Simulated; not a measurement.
**AsAu3 (model cell, started as anti-ReO3 type): from the cell to its phonons**

Wanted: phonon frequencies of AsAu3 (model cell, started as anti-ReO3 type) and what follows from them.

Main program and level: unnamed code; DFT PBEsol, scalar-relativistic, plane waves, PAW.

The structure was built from a prototype and need not be the compound's stable phase.

### 1. The starting structure

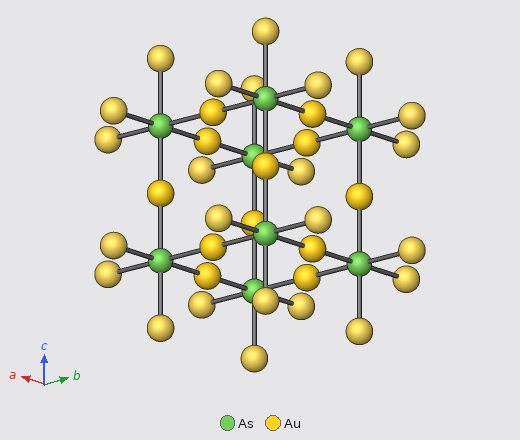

Start, viewed from a free direction; arsenic green, gold yellow. Some periodic images of atoms are drawn too.

Structure file:

```cif
data_structure
_symmetry_space_group_name_H-M 'P 1'
_symmetry_Int_Tables_number 1
_cell_length_a 5.8500
_cell_length_b 5.8500
_cell_length_c 5.8500
_cell_angle_alpha 90.000
_cell_angle_beta 90.000
_cell_angle_gamma 90.000
_cell_volume 200.20
loop_
_atom_site_label
_atom_site_type_symbol
_atom_site_fract_x
_atom_site_fract_y
_atom_site_fract_z
_atom_site_occupancy
As1 As 0.00000 0.00000 0.00000 1
Au2 Au 0.50000 0.00000 0.00000 1
Au3 Au 0.00000 0.50000 0.00000 1
Au4 Au 0.00000 0.00000 0.50000 1
```

### 2. Bringing the structure to rest, k-mesh 8×8×8, smearing width 0.1 eV

Harmonic phonons are second derivatives at a point where the forces vanish, and they are wanted at zero stress, so atoms and cell are relaxed first.

File input.yaml:

```yaml
crystal:
  lattice:
    - [5.85, 0.0, 0.0]
    - [0.0, 5.85, 0.0]
    - [0.0, 0.0, 5.85]
  atoms:
    - { symbol: As, position: [0.0, 0.0, 0.0] }
    - { symbol: Au, position: [0.5, 0.0, 0.0] }
    - { symbol: Au, position: [0.0, 0.5, 0.0] }
    - { symbol: Au, position: [0.0, 0.0, 0.5] }
kpoints:
  mp_grid: { grid: [8, 8, 8] }
hamiltonian:
  xc: pbesol
scf:
  occupations: { method: gaussian, width: 0.1 }
output:
  forces: true
  stress: true
  eigenvalues: true
relax:
  adjacent_minimum: "off"
  f_tol: 0.005
  max_steps: 80
  cell: { stress_tol: 0.05 }
```

Run with:

```console
> dft run input.yaml --threads 4 --pin off --max-ram 7168MiB --backend cpu --events-out ev --progress --plain --runs-dir out
```

Numbers of over 12 decimals in the logs are rounded to 6 here.

Log:

```text
Engine: dft, aarch64-unknown-linux-gnu
Pseudopotentials: kind: paw
Pseudopotential: As, paw, valence charge 15, recommended cutoff 420 eV (normal), As.paw
Pseudopotential: Au, paw, valence charge 19, recommended cutoff 420 eV (normal), Au.paw
Functional definition: PBEsol
  exchange = pbesol_x
  correlation = pbesol_c
Crystal: 4 atoms, lattice volume = 200.202 Å³
Basis set: ecut = 420 eV, 3887 PW (Γ), exchange–correlation on 80×80×80 points (8 copies of the dense FFT grid, shifted against one another)
Bands: 44, of which v1, the nominal top of the filled ones, is band 36 counted from 1 (35 counted from 0)
Symmetry: 48 space group operations
Space group: Pm-3m (ITA 221), of the structure as read, at distance tolerance 5.8e-5 Å
k-points: 35 of 512
Non-local potential: As, projectors of the file, l = 0: 2, l = 1: 2, l = 2: 3, l = 3: 1
Non-local potential: Au, projectors of the file, l = 0: 3, l = 1: 2, l = 2: 2, l = 3: 1
PAW form: soft (Blöchl's): semilocal exchange-correlation on the pseudo side does not see the compensation charge
PAW frozen core: As, regenerated for the run's functional, and the local potential with it (the file was generated under x = pbe(κ = 0.804, μ = 0.219515), c = pbe(β = 0.066725))
PAW frozen core: Au, regenerated for the run's functional, and the local potential with it (the file was generated under x = pbe(κ = 0.804, μ = 0.219515), c = pbe(β = 0.066725))
PAW one-centre angular grid: As, 590 points (default); XC on 64 Gauss nodes
PAW one-centre angular grid: Au, 590 points (default); XC on 64 Gauss nodes
Initial density: superposition of atomic densities (neutral atoms: chi_scale 0, normalization atom), corrected by the library's trained network
Initial wavefunctions: pseudopotential atomic-orbital guess
Functional: x = pbesol(κ = 0.804, μ = 0.123457), c = pbesol(β = 0.046)
SCF iter   1: F=—  HF=-43828.370901 eV  |F-HF|=—  |Δ(HF+E_count)|=         —  Δρ=2.31e-3  dr2=1.16e-2  ethr=1.77e-3  ⟨swp⟩=6.8  Hψ=5587  notcnv=0  defer=21
preconditioner: auto → none  [metal: Δε(μ)=0.059 eV  Ē_g=6.463 eV  σ=0.100 eV  W_gap=0.32  n_scr=32 (ndim 8)  ℏωp=16.2 eV  f_vac=0.372  D(μ)=0.95/eV (n_scr^D=0)  sad-step TF]
SCF iter   2: F=—  HF=-43828.372179 eV  |F-HF|=—  |Δ(HF+E_count)|=   1.28e-3  Δρ=1.12e-3  dr2=3.25e-3  ethr=1.61e-5  ⟨swp⟩=2.1  Hψ=2632  notcnv=0  defer=28
SCF iter   3: F=—  HF=-43828.375182 eV  |F-HF|=—  |Δ(HF+E_count)|=   3.00e-3  Δρ=3.59e-4  dr2=4.80e-4  ethr=4.51e-6  ⟨swp⟩=2.0  Hψ=2133  notcnv=0  defer=28
SCF iter   4: F=—  HF=-43828.375964 eV  |F-HF|=—  |Δ(HF+E_count)|=   7.82e-4  Δρ=4.05e-4  dr2=9.06e-4  ethr=6.67e-7  ⟨swp⟩=2.0  Hψ=2362  notcnv=0  defer=28
SCF iter   5: F=—  HF=-43828.375727 eV  |F-HF|=—  |Δ(HF+E_count)|=   2.37e-4  Δρ=5.63e-5  dr2=7.64e-6  ethr=6.67e-7  ⟨swp⟩=2.1  Hψ=2153  notcnv=0  defer=28
SCF iter   6: F=—  HF=-43828.375703 eV  |F-HF|=—  |Δ(HF+E_count)|=   2.47e-5  Δρ=1.25e-5  dr2=3.00e-7  ethr=1.06e-8  ⟨swp⟩=2.0  Hψ=2311  notcnv=0  defer=28
SCF iter   7: F=-43828.375703 eV  HF=-43828.375703 eV  |F-HF|=1.64e-8  |Δ(HF+E_count)|=   2.38e-7  Δρ=2.17e-6  dr2=8.79e-9  ethr=1.39e-10  ⟨swp⟩=9.7  Hψ=6401  notcnv=0
SCF 1 converged in 7 iterations: F = -43828.375703 eV  dr2 = 8.79e-9
  greatest PAW one-centre occupation: 1.001 electrons in one spin orbital (limit 2), on the Au atom at site 3 (counted from 0), in its partial waves of l = 0
relax step   1: F+E_penalty+E_count = -43828.37570289 eV  Δ(F+E_penalty+E_count) = +0.000e0 eV  max|allowed force component| = 3.573e-29 eV/Å  Δτ_max = 0.0000 Å  P = -7.828 GPa  Ω = 200.202 Å³  (7 SCF iters, dr2 threshold 1.00e-7 eV, accepted)
Crystal: 4 atoms, lattice volume = 172.326 Å³
Basis set: ecut = 420 eV, 3407 PW (Γ), exchange–correlation on 80×80×80 points (8 copies of the dense FFT grid, shifted against one another)
Initial density: handed on by an earlier stage of this run
Initial wavefunctions: those handed on with the density
iter 1 solved again at ethr=2.97e-4 eV; its pass at ethr=3.10e-3 eV (dr2=2.14e-1 eV) is discarded
SCF iter   1: F=—  HF=-43829.878204 eV  |F-HF|=—  |Δ(HF+E_count)|=         —  Δρ=7.97e-3  dr2=2.15e-1  ethr=2.97e-4  ⟨swp⟩=1.3  Hψ=8194  notcnv=0
preconditioner: auto → none  [metal: Δε(μ)=0.032 eV  Ē_g=6.874 eV  σ=0.100 eV  W_gap=0.18  n_scr=32 (ndim 8)  ℏωp=17.4 eV  f_vac=0.335  D(μ)=0.33/eV (n_scr^D=0)]
SCF iter   2: F=—  HF=-43829.850542 eV  |F-HF|=—  |Δ(HF+E_count)|=   2.77e-2  Δρ=6.22e-3  dr2=1.04e-1  ethr=2.97e-4  ⟨swp⟩=3.0  Hψ=2647  notcnv=0
SCF iter   3: F=—  HF=-43829.822302 eV  |F-HF|=—  |Δ(HF+E_count)|=   2.82e-2  Δρ=1.31e-3  dr2=1.22e-3  ethr=1.44e-4  ⟨swp⟩=2.0  Hψ=2551  notcnv=0  defer=22
SCF iter   4: F=—  HF=-43829.821890 eV  |F-HF|=—  |Δ(HF+E_count)|=   4.12e-4  Δρ=2.81e-4  dr2=8.07e-5  ethr=1.69e-6  ⟨swp⟩=2.0  Hψ=2445  notcnv=0  defer=22
SCF iter   5: F=—  HF=-43829.821852 eV  |F-HF|=—  |Δ(HF+E_count)|=   3.89e-5  Δρ=7.25e-5  dr2=3.95e-6  ethr=1.12e-7  ⟨swp⟩=2.0  Hψ=2293  notcnv=0  defer=22
SCF iter   6: F=—  HF=-43829.821850 eV  |F-HF|=—  |Δ(HF+E_count)|=   1.73e-6  Δρ=2.64e-5  dr2=1.14e-6  ethr=5.56e-10  ⟨swp⟩=9.8  Hψ=6784  notcnv=0
SCF iter   7: F=-43829.821850 eV  HF=-43829.821850 eV  |F-HF|=3.85e-8  |Δ(HF+E_count)|=   1.96e-7  Δρ=8.71e-6  dr2=5.04e-8  ethr=5.56e-10  ⟨swp⟩=5.0  Hψ=5539  notcnv=0
SCF 2 converged in 7 iterations: F = -43829.821850 eV  dr2 = 5.04e-8
relax step   2: F+E_penalty+E_count = -43829.82184954 eV  Δ(F+E_penalty+E_count) = -1.446e0 eV  max|allowed force component| = 1.292e-29 eV/Å  Δτ_max = 0.0000 Å  P = -8.671 GPa  Ω = 172.326 Å³  energy of the carried Pulay correction = +2.220e-3 eV  (7 SCF iters, dr2 threshold 4.00e-7 eV, accepted)
Crystal: 4 atoms, lattice volume = 147.709 Å³
Basis set: ecut = 420 eV, 2945 PW (Γ), exchange–correlation on 80×80×80 points (8 copies of the dense FFT grid, shifted against one another)
iter 1 solved again at ethr=3.11e-4 eV; its pass at ethr=3.10e-3 eV (dr2=2.24e-1 eV) is discarded
SCF iter   1: F=—  HF=-43831.212122 eV  |F-HF|=—  |Δ(HF+E_count)|=         —  Δρ=9.16e-3  dr2=2.26e-1  ethr=3.11e-4  ⟨swp⟩=1.4  Hψ=8112  notcnv=0
preconditioner: auto → Resta (q_TF=auto, 2.420 Å⁻¹)  ε∞=7.3  [insulator: Δε(μ)=0.266 eV  Ē_g=7.496 eV  σ=0.100 eV  W_gap=0.94  n_scr=32 (ndim 8)  ℏωp=18.8 eV  f_vac=0.299  D(μ)=0.04/eV (n_scr^D=0)  ε∞_Penn≈7.3]
SCF iter   2: F=—  HF=-43831.154770 eV  |F-HF|=—  |Δ(HF+E_count)|=   5.74e-2  Δρ=2.99e-3  dr2=1.71e-2  ethr=3.11e-4  ⟨swp⟩=2.0  Hψ=2373  notcnv=0
SCF iter   3: F=—  HF=-43831.149455 eV  |F-HF|=—  |Δ(HF+E_count)|=   5.31e-3  Δρ=1.26e-3  dr2=2.23e-3  ethr=2.37e-5  ⟨swp⟩=2.1  Hψ=2211  notcnv=0  defer=1
SCF iter   4: F=—  HF=-43831.149021 eV  |F-HF|=—  |Δ(HF+E_count)|=   4.34e-4  Δρ=3.10e-4  dr2=9.26e-5  ethr=3.10e-6  ⟨swp⟩=2.1  Hψ=2249  notcnv=0  defer=1
SCF iter   5: F=—  HF=-43831.148990 eV  |F-HF|=—  |Δ(HF+E_count)|=   3.09e-5  Δρ=1.20e-4  dr2=1.44e-5  ethr=1.29e-7  ⟨swp⟩=2.0  Hψ=2304  notcnv=0  defer=1
SCF iter   6: F=—  HF=-43831.148998 eV  |F-HF|=—  |Δ(HF+E_count)|=   8.11e-6  Δρ=3.17e-5  dr2=1.40e-6  ethr=1.99e-8  ⟨swp⟩=2.0  Hψ=2258  notcnv=0  defer=1
SCF iter   7: F=-43831.148999 eV  HF=-43831.148999 eV  |F-HF|=6.99e-8  |Δ(HF+E_count)|=   1.12e-6  Δρ=5.46e-6  dr2=4.66e-8  ethr=5.56e-10  ⟨swp⟩=8.7  Hψ=6237  notcnv=0
SCF 3 converged in 7 iterations: F = -43831.148999 eV  dr2 = 4.66e-8
relax step   3: F+E_penalty+E_count = -43831.14899910 eV  Δ(F+E_penalty+E_count) = -1.327e0 eV  max|allowed force component| = 1.594e-30 eV/Å  Δτ_max = 0.0000 Å  P = -8.242 GPa  Ω = 147.709 Å³  energy of the carried Pulay correction = +4.477e-3 eV  (7 SCF iters, dr2 threshold 4.00e-7 eV, accepted)
[...]
relax step   4: F+E_penalty+E_count = -43832.11404754 eV  Δ(F+E_penalty+E_count) = -9.650e-1 eV  max|allowed force component| = 8.004e-30 eV/Å  Δτ_max = 0.0000 Å  P = -4.496 GPa  Ω = 125.069 Å³  energy of the carried Pulay correction = +6.855e-3 eV  (7 SCF iters, dr2 threshold 4.00e-7 eV, accepted)
[...]
relax step   5: F+E_penalty+E_count = -43832.12742080 eV  Δ(F+E_penalty+E_count) = -1.337e-2 eV  max|allowed force component| = 5.581e-29 eV/Å  Δτ_max = 0.0000 Å  P = +6.165 GPa  Ω = 105.749 Å³  energy of the carried Pulay correction = +9.157e-3 eV  (7 SCF iters, dr2 threshold 4.00e-7 eV, accepted)
[...]
relax step   6: F+E_penalty+E_count = -43832.27971299 eV  Δ(F+E_penalty+E_count) = -1.523e-1 eV  max|allowed force component| = 9.236e-30 eV/Å  Δτ_max = 0.0000 Å  P = -0.072 GPa  Ω = 114.528 Å³  energy of the carried Pulay correction = +8.077e-3 eV  (6 SCF iters, dr2 threshold 4.00e-7 eV, accepted)
[...]
relax step   7: F+E_penalty+E_count = -43832.27975718 eV  Δ(F+E_penalty+E_count) = -4.419e-5 eV  max|allowed force component| = 8.368e-29 eV/Å  Δτ_max = 0.0000 Å  P = -0.003 GPa  Ω = 114.403 Å³  energy of the carried Pulay correction = +8.092e-3 eV  (4 SCF iters, dr2 threshold 1.30e-8 eV, accepted)
Basis set: ecut = 420 eV, 2205 PW (Γ), exchange–correlation on 72×72×72 points (8 copies of the dense FFT grid, shifted against one another)
Initial wavefunctions: pseudopotential atomic-orbital guess (no wavefunctions were taken with the density)
iter 1 solved again at ethr=2.94e-7 eV; its pass at ethr=3.10e-3 eV (dr2=2.12e-4 eV) is discarded
SCF iter   1: F=—  HF=-43832.274587 eV  |F-HF|=—  |Δ(HF+E_count)|=         —  Δρ=4.40e-4  dr2=2.63e-5  ethr=2.94e-7  ⟨swp⟩=3.4  Hψ=9592  notcnv=0
preconditioner: auto → Resta (q_TF=auto, 2.526 Å⁻¹)  ε∞=6.7  [insulator: Δε(μ)=0.333 eV  Ē_g=8.950 eV  σ=0.100 eV  W_gap=0.98  n_scr=26 (ndim 8)  ℏωp=21.4 eV  f_vac=0.232  D(μ)=0.01/eV (n_scr^D=0)  ε∞_Penn≈6.7]
SCF iter   2: F=—  HF=-43832.274620 eV  |F-HF|=—  |Δ(HF+E_count)|=   3.35e-5  Δρ=2.27e-4  dr2=6.77e-6  ethr=3.65e-8  ⟨swp⟩=2.7  Hψ=2814  notcnv=0
SCF iter   3: F=—  HF=-43832.274625 eV  |F-HF|=—  |Δ(HF+E_count)|=   5.16e-6  Δρ=3.72e-5  dr2=1.66e-7  ethr=9.40e-9  ⟨swp⟩=2.6  Hψ=2729  notcnv=0
SCF iter   4: F=—  HF=-43832.274628 eV  |F-HF|=—  |Δ(HF+E_count)|=   2.54e-6  Δρ=4.54e-6  dr2=1.50e-8  ethr=2.30e-10  ⟨swp⟩=2.0  Hψ=2421  notcnv=0
SCF iter   5: F=—  HF=-43832.274628 eV  |F-HF|=—  |Δ(HF+E_count)|=   1.31e-9  Δρ=1.69e-6  dr2=1.87e-9  ethr=2.08e-11  ⟨swp⟩=2.1  Hψ=2343  notcnv=0
SCF iter   6: F=—  HF=-43832.274628 eV  |F-HF|=—  |Δ(HF+E_count)|=   1.08e-9  Δρ=2.45e-7  dr2=1.38e-10  ethr=2.60e-12  ⟨swp⟩=2.0  Hψ=2362  notcnv=0
SCF iter   7: F=-43832.274628 eV  HF=-43832.274628 eV  |F-HF|=1.24e-10  |Δ(HF+E_count)|=  4.95e-10  Δρ=9.82e-8  dr2=3.01e-11  ethr=1.00e-12  ⟨swp⟩=5.1  Hψ=5242  notcnv=0
SCF 8 converged in 7 iterations: F = -43832.274628 eV  dr2 = 3.01e-11
relax step   8: F+E_penalty+E_count = -43832.27462801 eV  Δ(F+E_penalty+E_count) = +5.129e-3 eV  max|allowed force component| = 3.885e-29 eV/Å  Δτ_max = 0.0000 Å  P = -0.017 GPa  Ω = 114.403 Å³  stress off target by 1.69e-2 GPa  SCF on the basis re-selected at this cell (its energy is not comparable with the rows above)  (7 SCF iters)
basis re-selected at this cell: Δ(F+E_penalty+E_count) = +5.129e-3 eV, ΔP = -0.014 GPa vs the last step (what re-selecting the basis moved, of the pressure what is left beyond the Pulay correction that the steps carried, after the strain that the cell walked since its last selection, with what the two solves' SCF thresholds leave and, on support functions, any second-order correction that the steps lacked; it is no measure of the basis error at this ecutwfc). The dense FFT grid was sized anew with the basis: this SCF ran on 36×36×36 points, the steps before it on 40×40×40, so part of this shift can come from that change (see relax.cell in the input reference). [rest of the remark cut]
SCF converged after 7 iterations
Free energy (F): -43832.274628 eV
Harris-Foulkes:  -43832.274628 eV  (|F-HF|=1.24e-10)
Internal energy: -43832.274584 eV  (E = F + TS)
E sigma→0 (E₀):  -43832.274606 eV
Entropy (-TS):   -0.000044 eV (-0.011 meV/atom)
Fermi energy:    9.128837 eV
--- Per-component energies (eV) ---
  E_band       = -1511.740235
  E_kinetic    = 1920.923929
  E_local      = -11674.557546  (includes V_loc(G=0)·N_el)
  E_nonlocal   = -432.178148
  E_hartree    = 5220.537553
  E_xc         = -754.984276
  E_vxc        = -898.325497  (∫ρ·V_xc dr)
  E_paw        = -30495.175325  (= ΣΔE_a)
  E_vpaw       = -868.682397  (= ΣTr[D̂ρ^β])
  E_aug_tail   = 0.004175  (compensation charges beyond the density's cutoff)
  E_ewald      = -7618.739812
  E_core_change = 1.894866  (= ΣΔE_core)
  E_smearing   = -0.000044  (= −TS)
  E_closure    = 0.000000  (closes the sum)
  Σ components = -43832.274628   (vs F -43832.274628, Δ=0.00e0)
--- Forces (eV/Å), atoms counted from 1 ---
  atom   1  As    -0.00000000    -0.00000000    -0.00000000
  atom   2  Au     0.00000000     0.00000000     0.00000000
  atom   3  Au    -0.00000000    -0.00000000    -0.00000000
  atom   4  Au     0.00000000    -0.00000000     0.00000000
  max |Σ_I F_I| component: 4.65e-29 eV/Å
--- Stress (GPa, compression-positive) ---
       -0.016916       0.000000      -0.000000
        0.000000      -0.016916      -0.000000
       -0.000000      -0.000000      -0.016916
  P = ⅓ Tr σ = -0.0169 GPa (-0.169 kbar)
--- Band table (eV; the first three rows and the last of 35) ---
  k-point 0: bands = [... 32 lower, 6.2938, 6.2938, 6.2938, 6.5984, 9.8996, 9.8996, 10.8133, 14.9433, ... 4 higher]
  k-point 1: bands = [... 32 lower, 6.2939, 6.5603, 6.7271, 6.7271, 9.8912, 10.0987, 11.1985, 14.7145, ... 4 higher]
  k-point 2: bands = [... 32 lower, 6.3274, 6.4495, 7.2788, 7.2788, 9.8706, 10.0417, 12.6652, 14.3922, ... 4 higher]
  k-point 34: bands = [... 32 lower, 6.4009, 8.0139, 8.0139, 8.0139, 10.2369, 10.2369, 10.2369, 15.5810, ... 4 higher]
--- Relaxed structure (7 steps of the walk, 7 accepted, 1 SCFs on fresh bases) ---
  F+E_penalty+E_count = -43832.27462801 eV   max|allowed force component| = 3.885e-29 eV/Å   (the final SCF, on the basis selected at the relaxed cell)
  cell:  # Å, volume = 114.4030 Å³
    - [4.854514, 0, 0]
    - [0, 4.854514, 0]
    - [0, 0, 4.854514]
  atoms:
    - { symbol: As, position: [0, 0, 0] }
    - { symbol: Au, position: [0.500000, 0, 0] }
    - { symbol: Au, position: [0, 0.500000, 0] }
    - { symbol: Au, position: [0, 0, 0.500000] }
```

Wall time 33 s (4 threads of Arm Neoverse V1, shared host); peak memory 0.65 GiB; 2.2 min of CPU time.

The steps of the relaxation:

```csv
step,energy less that of the first step (eV),largest force component (eV/Å),pressure (GPa),volume (Å³)
1,0.0000,0.0000,-7.83,200.20
2,-1.4461,0.0000,-8.67,172.33
3,-2.7733,0.0000,-8.24,147.71
4,-3.7383,0.0000,-4.50,125.07
5,-3.7517,0.0000,6.17,105.75
6,-3.9040,0.0000,-0.07,114.53
7,-3.9041,0.0000,0.00,114.40
8*,-3.8989,0.0000,-0.02,114.40
```

Relaxation steps marked * repeat the geometry before them on a plane-wave basis chosen anew for their cell, so energy and pressure can jump there.

Forces are held to the 48 operations that the run works with; a distortion that breaks them can't arise in this run.

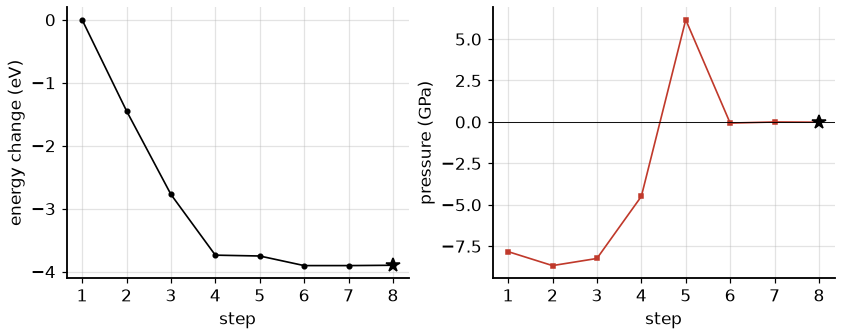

Energy and pressure along the relaxation. Stars mark steps on a basis chosen anew.

```csv
cell as run,before,after,change
a (Å),5.850,4.855,-17.0 %
b (Å),5.850,4.855,-17.0 %
c (Å),5.850,4.855,-17.0 %
volume (Å³/atom),50.05,28.60,-42.9 %
```

The relaxed structure:

```xyz
4
Lattice="4.8545 0.0000 0.0000 0.0000 4.8545 0.0000 0.0000 0.0000 4.8545" Properties=species:S:1:pos:R:3 pbc="T T T"
As    0.0000    0.0000    0.0000
Au    2.4273    0.0000    0.0000
Au    0.0000    2.4273    0.0000
Au    0.0000    0.0000    2.4273
```

Numbers from this step:

- pressure: -0.01692 GPa
- volume per atom: 28.60 Å³
- gap on the k-mesh: 0.3334 eV
- direct gap on mesh: 0.3334 eV

In this step the volume went from 50.05 to 28.60 Å³/atom.

### 3. Relaxation, k-mesh 6×6×6, smearing width 0.02 eV

The relaxation is repeated from its end, on the mesh and smearing that suit the cell and gap now reached.

input.yaml, the sections that differ from step 2:

```yaml
crystal:
  lattice:
    - [4.8545141847, 0.0, 0.0]
    - [0.0, 4.8545141847, 0.0]
    - [0.0, 0.0, 4.8545141847]
  atoms:
    - { symbol: As, position: [0.0, 0.0, 0.0] }
    - { symbol: Au, position: [0.5, 0.0, 0.0] }
    - { symbol: Au, position: [0.0, 0.5, 0.0] }
    - { symbol: Au, position: [0.0, 0.0, 0.5] }
kpoints:
  mp_grid: { grid: [6, 6, 6] }
scf:
  occupations: { method: gaussian, width: 0.02 }
# hamiltonian, output, relax: as in step 2
```

Log:

```text
[...]
Crystal: 4 atoms, lattice volume = 114.403 Å³
Basis set: ecut = 420 eV, 2205 PW (Γ), exchange–correlation on 72×72×72 points (8 copies of the dense FFT grid, shifted against one another)
Bands: 44, of which v1, the nominal top of the filled ones, is band 36 counted from 1 (35 counted from 0)
Symmetry: 48 space group operations
[...]
k-points: 20 of 216
[...]
--- Relaxed structure (1 steps of the walk, 1 accepted, 1 SCFs on fresh bases) ---
[...]
cell:  # Å, volume = 114.4030 Å³
    - [4.8545141847, 0.0, 0.0]
    - [0.0, 4.8545141847, 0.0]
    - [0.0, 0.0, 4.8545141847]
  atoms:
    - { symbol: As, position: [0.0, 0.0, 0.0] }
    - { symbol: Au, position: [0.5, 0.0, 0.0] }
    - { symbol: Au, position: [0.0, 0.5, 0.0] }
    - { symbol: Au, position: [0.0, 0.0, 0.5] }
[key lines of the parts left out:]
SCF converged after 5 iterations
Free energy (F): -43832.257508 eV
Fermi energy:    9.139550 eV
P = ⅓ Tr σ = -0.0150 GPa (-0.150 kbar)
```

Run time: 3.7 s. Hardware: 4 threads; peak memory 0.48 GiB; 13 s of CPU time.

Little changed from the start: no atom moved by 0.005 Å and no cell edge by 0.1 %.

This step gave:

```yaml
pressure: -0.01500 GPa
gap_on_the_k_mesh: 0.3260 eV
direct_gap_on_mesh: 0.3260 eV
```

In this step the volume went from 28.60 to 28.60 Å³/atom.

### 4. Tight relaxation

Phonons need a cell at rest on their own settings, so the relaxation is repeated with tight tolerances on forces and stress on the k mesh and occupations of the first response run.

input.yaml, the sections that differ from step 3:

```yaml
scf:
  occupations: { method: fixed }
relax:
  adjacent_minimum: "off"
  f_tol: 0.001
  max_steps: 60
  cell: { stress_tol: 0.01 }
# crystal, kpoints, hamiltonian, output: as in step 3
```

Log:

```text
[...]
Crystal: 4 atoms, lattice volume = 114.403 Å³
Basis set: ecut = 420 eV, 2205 PW (Γ), exchange–correlation on 72×72×72 points (8 copies of the dense FFT grid, shifted against one another)
Bands: 44, of which v1, the nominal top of the filled ones, is band 36 counted from 1 (35 counted from 0)
Symmetry: 48 space group operations
[...]
k-points: 20 of 216
[...]
--- Relaxed structure (2 steps of the walk, 2 accepted, 1 SCFs on fresh bases) ---
[...]
cell:  # Å, volume = 114.3721 Å³
    - [4.854077, 0.0, 0.0]
    - [0.0, 4.854077, 0.0]
    - [0.0, 0.0, 4.854077]
  atoms:
    - { symbol: As, position: [0, 0, 0] }
    - { symbol: Au, position: [0.5, 0, 0] }
    - { symbol: Au, position: [0, 0.5, 0] }
    - { symbol: Au, position: [0, 0, 0.5] }
[key lines of the parts left out:]
SCF converged after 7 iterations
Free energy (F): -43832.257515 eV
Fermi energy:    8.981056 eV
P = ⅓ Tr σ = 0.0022 GPa (0.022 kbar)
```

The job ended after 5.1 s (4 threads; peak memory 0.48 GiB).

Little changed from the start: no atom moved by 0.005 Å and no cell edge by 0.1 %.

This step gave:

```yaml
pressure: 0.002231 GPa
gap_on_the_k_mesh: 0.3261 eV
volume_per_atom: 28.59 Å³
direct_gap_on_mesh: 0.3261 eV
```

The forces vanish by symmetry and the pressure is 0.002 GPa, within the tolerances set. The cell now holds 28.59 Å³/atom.

(Continued in part 2 of 2.)

[Logs are printed without paths, hosts, clocks, repeated set-up lines and the standing remarks that a program may print on its own settings, such as how far it seeks lower states.]

[Hosts, paths, dates, database ids (printed as entryN), source tags and the programs' standing remarks are cut or masked in the printed files.]
